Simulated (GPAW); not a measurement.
# Where the electrons go in Ca₃GeN

Ca₃GeN (space group Pm3̄m, No. 221), a = 4.823 Å. Plotted is the PBE density from GPAW (a 550 eV cutoff and 5 × 5 × 5 k-points) minus the superposed densities of free spherical atoms, in a plane that holds the shortest Ca–N distance. The geometry is the one relaxed with PBE. Green marks more electrons than in the free atoms, pink fewer; grey discs hide the 0.65 Å about each nucleus in or near the plane.

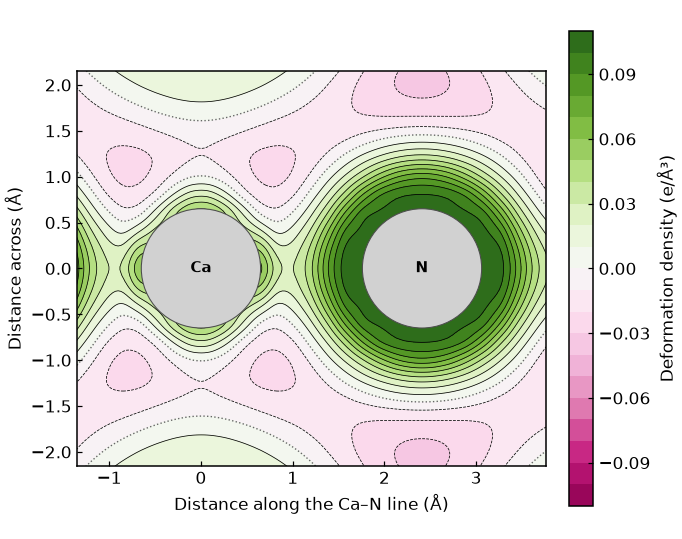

Ca and N are 2.41 Å apart. Halfway between them the deformation density is 0.048 e/Å³. Summed over the region nearest to each atom, the charges are N −0.64 e, Ge −0.19 e and Ca +0.28 e (positive: electrons lost). In the whole cell, more than half an ångström from the nuclei, the deformation density runs from −0.036 to 0.121 e/Å³. Whether Ca₃GeN takes this structure at room conditions isn't tested here.

Unless a measurement is named, the values are calculated.

Run time: 7.6 s on 4 MPI ranks of Arm Neoverse V2, shared host (GPAW, SCF and density, PBE, Ca3GeN, 5 atoms, k-mesh 5×5×5, cutoff 550 eV).
